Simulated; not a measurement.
# Is V3BiB antiperovskite a stable metal?, part 2 of 3

Question: is the lattice of V3BiB antiperovskite stable, and if so, what are its coupling constant and resistivity?

DFT PBEsol, scalar-relativistic, plane waves, PAW.

So far. Step 2 (Rough relaxation): The largest force is now zero by symmetry and the largest stress component 0.47 GPa. Step 3 (Relaxing cell and atoms): The largest force is now zero by symmetry and the largest stress component 0.0013 GPa, small enough for phonons. The relaxed cell has a = 4.126 Å (conventional setting).

The structure was built from a prototype and need not be the compound's stable phase.

### Step 4. Lattice stability: q 2×2×2, k 4×4×4

Before any scattering is computed, the phonons show whether the structure is a minimum.

The input, input.yaml:

```yaml
crystal:
  lattice:
    - [4.1260529677, 0.0, 0.0]
    - [0.0, 4.1260529677, 0.0]
    - [0.0, 0.0, 4.1260529677]
  atoms:
    - { symbol: Bi, position: [0.0, 0.0, 0.0] }
    - { symbol: V, position: [0.5, 0.5, 0.0] }
    - { symbol: V, position: [0.5, 0.0, 0.5] }
    - { symbol: V, position: [0.0, 0.5, 0.5] }
    - { symbol: B, position: [0.5, 0.5, 0.5] }
kpoints:
  mp_grid: { grid: [4, 4, 4] }
hamiltonian:
  xc: pbesol
scf:
  occupations: { method: methfessel_paxton, width: 0.2 }
output:
  eigenvalues: true
phonons:
  method: dfpt
  qmesh: [2, 2, 2]
  temperatures: { t_max: 1000, t_step: 50 }
  qpath:
    path:
      - [[0.0, 0.0, 0.0], [0.0, 0.5, 0.0], [0.5, 0.5, 0.0], [0.0, 0.0, 0.0], [0.5, 0.5, 0.5], [0.0, 0.5, 0.0]]
      - [[0.5, 0.5, 0.5], [0.5, 0.5, 0.0]]
    npoints: 10
```

Command:

```bash
> dft run input.yaml --threads 4 --pin off --max-ram 16384MiB --backend cpu --events-out ev --progress --plain --runs-dir out
```

Numbers of over 12 decimals in the logs are rounded to 6 here.

What it wrote:

```text
[...]
Crystal: 5 atoms, lattice volume = 70.243 Å³
Basis set: ecut = 420 eV, 1357 PW (Γ), exchange–correlation on 60×60×60 points (8 copies of the dense FFT grid, shifted against one another)
Bands: 35, of which v1, the nominal top of the filled ones, is band 29 counted from 1 (28 counted from 0)
Symmetry: 48 space group operations
k-points: 10 of 64
[...]
SCF iter   1: F=—  HF=-21050.106811 eV  |F-HF|=—  |Δ(HF+E_count)|=         —  Δρ=1.04e-2  dr2=8.93e-2  ethr=1.77e-3  ⟨swp⟩=5.2  Hψ=1176  notcnv=0
[...]
SCF iter  11: F=-21050.082540 eV  HF=-21050.082540 eV  |F-HF|=0.00e0  |Δ(HF+E_count)|=  3.64e-12  S|Δr|=    0.00e0  Δρ=1.36e-8  dr2=1.14e-13  ethr=1.00e-12  ⟨swp⟩=5.9  Hψ=1465  notcnv=0
SCF 1 converged in 11 iterations: F = -21050.082540 eV  dr2 = 1.14e-13
[...]
phonons: the bands overlap, so this run is a metal and interpolates without the dipole-dipole term. If the crystal is really an insulator or semiconductor, its LO-TO splitting is missing
NSCF: frozen V_eff on 10 k-points
[...]
DFPT response loops at q = (0, 0, 0) (fractional): preconditioner auto → Kerker (q_TF=auto, 2.635 Å⁻¹) (partly filled bands, converged f_vac=0.000); β = 1.00, the filter's whole step (`scf.mixing.beta` (0.50) is not read by the response loops under this deck's `scf.mixing.preconditioner`; to damp them name `kerker` or `kerker_dos`, under which they read `scf.mixing.beta`, and type it under 1.00, their step now; both keys bind the ground state too); Broyden in place of MSR1
[...]
SCF converged after 11 iterations
Stability not checked: this state was not tested for a lower state beside it, because cold or Methfessel-Paxton smearing, or corrected tetrahedra, fill the levels in a way that the test cannot read (fill_not_monotonic; see scf.lower_state_search)
Free energy (F): -21050.082540 eV
[...]
Internal energy: -21050.065395 eV  (E = F + TS)
E sigma→0 (E₀):  -21050.078254 eV
Entropy (-TS):   -0.017145 eV (-3.429 meV/atom)
Fermi energy:    16.431552 eV
[...]
--- Band table (eV; the first three rows and the last of 10) ---
  k-point 0: bands = [... 25 lower, 14.4308, 14.4308, 16.9821, 16.9821, 16.9821, 17.6177, 17.6177, 18.0589, ... 2 higher]
  k-point 1: bands = [... 25 lower, 14.5908, 14.6846, 15.7813, 16.7392, 17.0055, 17.0055, 17.5815, 18.0327, ... 2 higher]
  k-point 2: bands = [... 25 lower, 14.7412, 15.2909, 16.0883, 16.4656, 16.9030, 16.9030, 17.1451, 17.7325, ... 2 higher]
  k-point 9: bands = [... 25 lower, 16.0809, 16.0809, 16.0809, 16.1405, 16.1405, 16.1405, 17.3519, 17.3519, ... 2 higher]
--- Phonons (Γ-DFPT): 4 representative perturbations + reference (Σ response iterations 12) ---
  ASR residual: 1.833e-5 → 0.000e0 eV/Å²; symmetrization residual: 4.815e-6 eV/Å²
  ASR residual per site (eV/Å²): 1.83e-5 1.95e-6 1.95e-6 1.95e-6 3.20e-6
  Γ frequencies (cm⁻¹): 0.00 0.00 0.00 132.52 132.52 132.52 188.12 188.12 188.12 189.61 189.61 189.61 714.08 714.08 714.08
--- Phonons (arbitrary-q DFPT): 4 irreducible q on the 2×2×2 mesh ---
  q = [0.0000, 0.0000, 0.0000] (star 1, of the zone-centre solve; hermiticity 5.17e-7, symmetrization 9.73e-13): -0.00 0.00 0.00 132.52 132.52 132.52 188.12 188.12 188.12 189.61 189.61 189.61 714.08 714.08 714.08
  q = [0.0000, 0.0000, -0.5000] (star 3, 9 solved perturbations in 216 linear systems a pass and spin channel, the states on 27 of 64 k-point pairs; hermiticity 6.23e-7, symmetrization 3.84e-13): -99.75 -99.75 54.81 54.81 107.89 124.59 159.18 159.34 159.34 160.97 160.97 290.40 619.91 703.70 703.70
[...]
sum rule: each row above includes the acoustic sum rule's correction from the zone centre's row sums; it moved no ω² by more than (0.28 cm⁻¹)²
  mesh force constants: q→R imaginary residual 7.01e-18; ASR residual 1.833e-5 → 0.000e0 eV/Å²; symmetrization residual 5.329e-15 eV/Å²
  interpolated dispersion: 62 rows × 15 modes
  density of states and harmonic sums: on the 16×16×16 q-mesh, interpolated from the force constants of a 2×2×2 supercell (no non-analytic term)
  largest difference from the sums on the solved wave vectors: F 2.21e-1 eV, S 3.02e-4 and C_V 8.76e-5 eV/K
  zero-point energy: 0.222890 eV/cell   skipped modes (ω ≤ 0): 163, of them read as no rigid motion or as one in doubt: 160 (9.302e-1 modes/cell left out, lowest -117.07 cm⁻¹)   left out of the sums: 6.21e-2 of the cell's modes: C_V's classical limit lies that fraction below 3 k_B per atom; for a crystal, a wire or a layer, F and S can be off by more, and a phonons.interpolated_qmesh denser along its periods is the remedy for the sampling
```

Run time: 65 s. Hardware: 4 threads of Arm Neoverse V1, shared host; peak memory 0.63 GiB.

The column dr2 measures how far the density is from self-consistency, as an energy; F and HF (Harris–Foulkes) agree once it is small.

This step gave:

```yaml
share_of_imaginary_modes_in_the_plain_interpolation_between_solved_wavevectors: 0.0586
highest_frequency_solved_or_plainly_interpolated: 714.1 cm⁻¹
```

Solved on the 2×2×2 mesh alone; all other wavevectors are interpolated. Phonon branches along the path, in cm⁻¹:

| point | branch 1 | branch 2 | branch 3 | branch 4 | branch 12 | branch 13 | branch 14 | branch 15 |
| --- | --- | --- | --- | --- | --- | --- | --- | --- |
| Γ | 0 | 0 | 0 | 132 | 190 | 714 | 714 | 714 |
| X | -100 | -100 | 55 | 55 | 290 | 620 | 704 | 704 |
| M | -117 | -89 | 85 | 85 | 288 | 582 | 582 | 704 |
| Γ | 0 | 0 | 0 | 132 | 190 | 714 | 714 | 714 |
| R | 83 | 83 | 83 | 112 | 294 | 572 | 572 | 572 |
| X | -100 | -100 | 55 | 55 | 290 | 620 | 704 | 704 |
| jump to R | 83 | 83 | 83 | 112 | 294 | 572 | 572 | 572 |
| M | -117 | -89 | 85 | 85 | 288 | 582 | 582 | 704 |

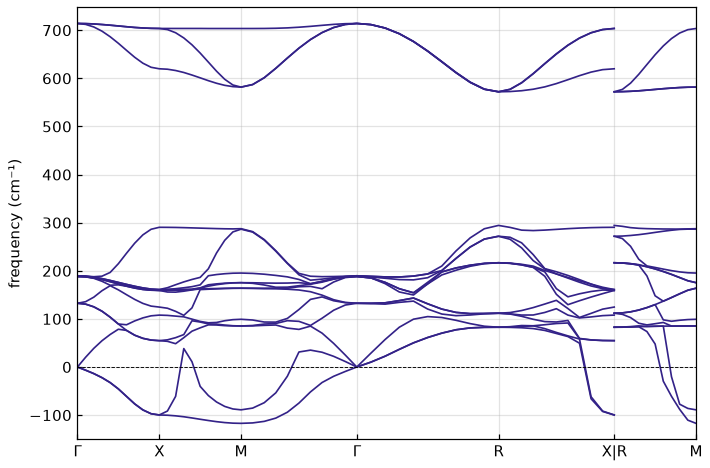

Phonon branches along the path.

Lowest modes at the softest wavevector of the mesh. The modes at q = (0.000, 0.500, 0.500) (shares of kinetic energy by element, %) (negative means imaginary):

| mode | frequency (cm⁻¹) | Bi % | V % | B % |
| --- | --- | --- | --- | --- |
| 1 | -117.1 | 0 | 81 | 19 |
| 2 | -89.0 | 0 | 100 | 0 |
| 3 | 85.3 | 82 | 18 | 0 |
| 4 | 85.3 | 82 | 18 | 0 |
| 5 | 99.2 | 100 | 0 | 0 |
| 6 | 163.8 | 0 | 100 | 0 |

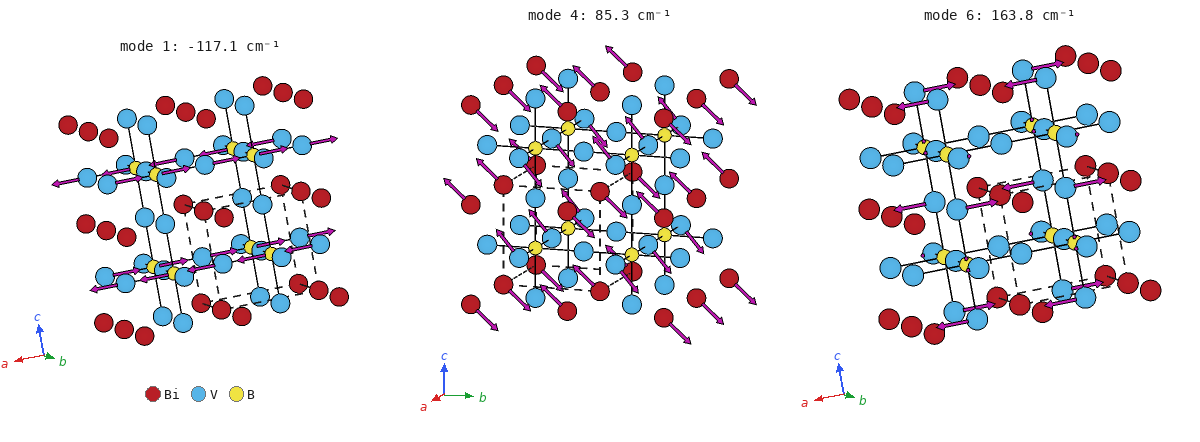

Displacement patterns of modes 1, 4 and 6 at q = (0.000, 0.500, 0.500); arrows are exaggerated. 2×2×2 cells are drawn. Some periodic images of atoms are drawn too.

Among the solved wavevectors the lowest mode, translations apart, is -117 cm⁻¹, imaginary.

### Step 5. Lattice stability: q 2×2×2, k 6×6×6

An imaginary mode on so few k-points may come from the sampling, so the phonons are repeated with another k mesh.

Changes to input.yaml since step 4:

```diff
@@ -12,3 +12,3 @@
 kpoints:
-  mp_grid: { grid: [4, 4, 4] }
+  mp_grid: { grid: [6, 6, 6] }
 hamiltonian:
```

The mesh is denser.

What it wrote:

```text
[...]
Crystal: 5 atoms, lattice volume = 70.243 Å³
Basis set: ecut = 420 eV, 1357 PW (Γ), exchange–correlation on 60×60×60 points (8 copies of the dense FFT grid, shifted against one another)
Bands: 35, of which v1, the nominal top of the filled ones, is band 29 counted from 1 (28 counted from 0)
Symmetry: 48 space group operations
k-points: 20 of 216
[...]
SCF iter   1: F=—  HF=-21050.079605 eV  |F-HF|=—  |Δ(HF+E_count)|=         —  Δρ=1.05e-2  dr2=9.49e-2  ethr=1.77e-3  ⟨swp⟩=5.1  Hψ=2376  notcnv=0
[...]
SCF iter  11: F=-21050.054140 eV  HF=-21050.054140 eV  |F-HF|=0.00e0  |Δ(HF+E_count)|=    0.00e0  S|Δr|=    0.00e0  Δρ=1.24e-8  dr2=7.43e-14  ethr=1.00e-12  ⟨swp⟩=5.5  Hψ=2748  notcnv=0
SCF 1 converged in 11 iterations: F = -21050.054140 eV  dr2 = 7.43e-14
[...]
SCF converged after 11 iterations
[...]
Free energy (F): -21050.054140 eV
[...]
Internal energy: -21050.047278 eV  (E = F + TS)
E sigma→0 (E₀):  -21050.052424 eV
Entropy (-TS):   -0.006862 eV (-1.372 meV/atom)
Fermi energy:    16.428082 eV
[...]
--- Band table (eV; the first three rows and the last of 20) ---
  k-point 0: bands = [... 25 lower, 14.4373, 14.4373, 16.9904, 16.9904, 16.9904, 17.6275, 17.6275, 18.0619, ... 2 higher]
  k-point 1: bands = [... 25 lower, 14.5033, 14.8301, 16.2299, 16.8715, 17.0328, 17.0328, 17.6186, 18.1287, ... 2 higher]
  k-point 2: bands = [... 25 lower, 14.6563, 14.8930, 15.8552, 16.6151, 16.9661, 16.9661, 17.4853, 17.8369, ... 2 higher]
  k-point 19: bands = [... 25 lower, 16.0891, 16.0891, 16.0891, 16.1476, 16.1476, 16.1476, 17.3605, 17.3605, ... 2 higher]
[...]
ASR residual: 1.285e-5 → 0.000e0 eV/Å²; symmetrization residual: 3.778e-6 eV/Å²
  ASR residual per site (eV/Å²): 1.28e-5 3.10e-6 3.10e-6 3.10e-6 2.79e-7
[...]
--- Phonons (arbitrary-q DFPT): 4 irreducible q on the 2×2×2 mesh ---
[...]
interpolated dispersion: 62 rows × 15 modes
[...]
```

Run time: 2.2 min. Hardware: 4 threads; peak memory 0.87 GiB.

This step gave:

| Item | Value |
| --- | --- |
| share of imaginary modes in the plain interpolation between solved wavevectors | 0.0597 |
| highest frequency, solved or plainly interpolated | 711.8 cm⁻¹ |

Solved on the 2×2×2 mesh alone; all other wavevectors are interpolated. The phonon branches at the labelled points (cm⁻¹):

| point | branch 1 | branch 2 | branch 3 | branch 4 | branch 12 | branch 13 | branch 14 | branch 15 |
| --- | --- | --- | --- | --- | --- | --- | --- | --- |
| Γ | 0 | 0 | 0 | 130 | 189 | 712 | 712 | 712 |
| X | -94 | -94 | 55 | 55 | 289 | 610 | 703 | 703 |
| M | -143 | -78 | 86 | 86 | 287 | 574 | 574 | 685 |
| Γ | 0 | 0 | 0 | 130 | 189 | 712 | 712 | 712 |
| R | 82 | 82 | 82 | 105 | 287 | 558 | 558 | 558 |
| X | -94 | -94 | 55 | 55 | 289 | 610 | 703 | 703 |
| jump to R | 82 | 82 | 82 | 105 | 287 | 558 | 558 | 558 |
| M | -143 | -78 | 86 | 86 | 287 | 574 | 574 | 685 |

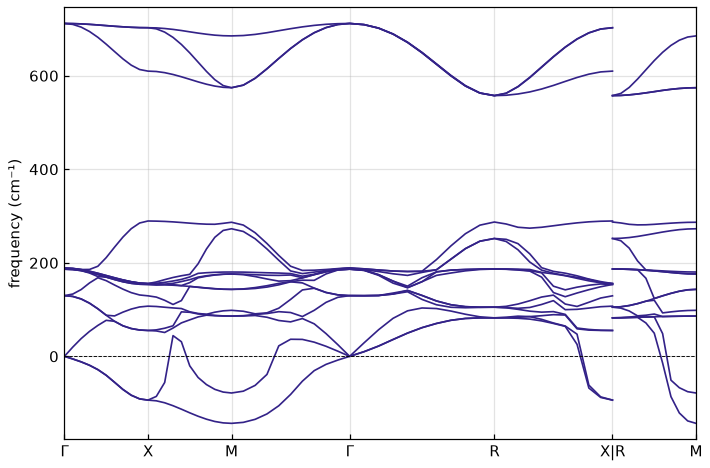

Phonon branches along the path.

Lowest modes at the softest wavevector of the mesh. The modes at q = (0.500, 0.500, 0.000) (shares of kinetic energy by element, %) (negative means imaginary):

| mode | frequency (cm⁻¹) | Bi % | V % | B % |
| --- | --- | --- | --- | --- |
| 1 | -143.3 | 0 | 81 | 19 |
| 2 | -78.4 | 0 | 100 | 0 |
| 3 | 86.1 | 83 | 17 | 0 |
| 4 | 86.1 | 83 | 17 | 0 |
| 5 | 98.4 | 100 | 0 | 0 |
| 6 | 143.2 | 0 | 100 | 0 |

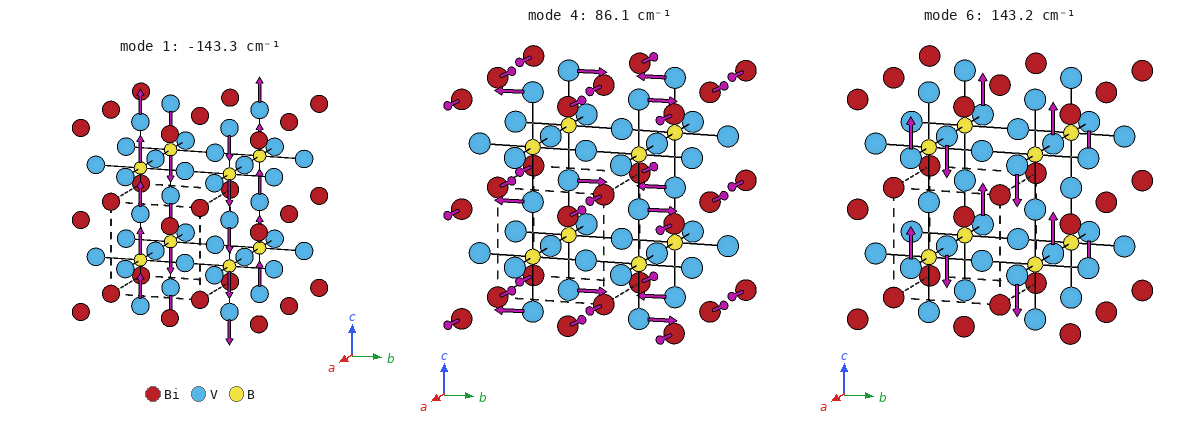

Displacement patterns of modes 1, 4 and 6 at q = (0.500, 0.500, 0.000); arrows are exaggerated. 2×2×2 cells are drawn. Some periodic images of atoms are drawn too.

The modes has structure finer than the step of the table below, so its rows give means over 50 cm⁻¹, whole bins alone (the curve runs from -152 to 743 cm⁻¹). Peaks (cm⁻¹: height): B 591.1: 0.0196, 692.4: 0.0270; Bi 90.0: 0.0609, 174.5: 0.0151; V 174.5: 0.123.

Phonopy on the run's constants, 13x13x13 mesh, Gaussian sigma 6.4 cm⁻¹. The modes by wavenumber; means over each step; values in 1/cm⁻¹/cell:

| wavenumber (cm⁻¹) | B | Bi | V |
| --- | --- | --- | --- |
| -100 | 0.00107 | 5.0e-5 | 0.00508 |
| -50 | 8.1e-4 | 8.6e-4 | 0.00681 |
| 0 | 1.9e-4 | 0.00160 | 0.00276 |
| 50 | 4.8e-4 | 0.0129 | 0.0115 |
| 100 | 0.00111 | 0.0329 | 0.0245 |
| 150 | 0.00126 | 0.00782 | 0.0656 |
| 200 | 0.00113 | 0.00384 | 0.0373 |
| 250 | 6.3e-4 | 1.5e-5 | 0.0131 |
| 300 | 5.6e-5 | 8.0e-8 | 0.00546 |
| 350 | 0 | 0 | 0 |
| 400 | 0 | 0 | 0 |
| 450 | 0 | 0 | 0 |
| 500 | 0 | 0 | 0 |
| 550 | 0.00345 | 8.0e-8 | 4.6e-5 |
| 600 | 0.0175 | 4.4e-6 | 9.9e-4 |
| 650 | 0.0153 | 0 | 0.00238 |
| 700 | 0.0168 | 0 | 0.00351 |

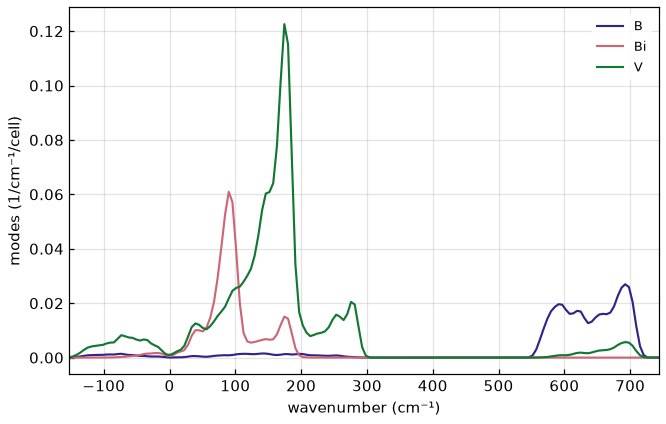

Modes against wavenumber.

(Continued in part 3 of 3.)

[Logs are printed without paths, hosts, clocks, repeated set-up lines and the standing remarks that a program may print on its own settings, such as how far it seeks lower states.]

[Hosts, paths, dates, database ids (printed as entryN), source tags and the programs' standing remarks are cut or masked in the printed files.]
